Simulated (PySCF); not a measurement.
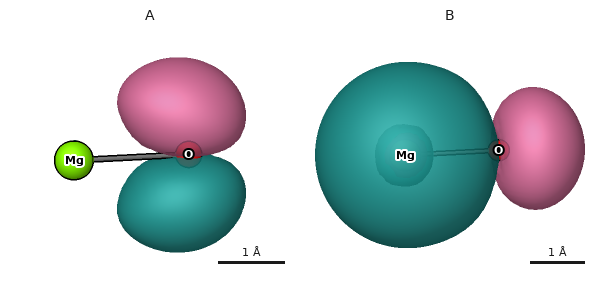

The picture shows: MgO (charge −1, doublet). Two frontier β-spin orbitals, each drawn at the value that holds 80 % of its norm (teal and pink are the two phases), in no order; of a degenerate pair one member is drawn.

The calculation used PySCF, PBE0/def2-SVPD, non-relativistic Hamiltonian with scalar-relativistic core potentials where named, at a bond length of 1.814 Å.

Question: Name the orbitals and rank them from lowest to highest energy.

Answer: Orbital B: σ, occupied in this spin, −0.74 eV; shared between the atoms (Mg 45 %, O 55 %).
Orbital A: π, occupied in this spin, −0.52 eV; mainly on O (90 %).
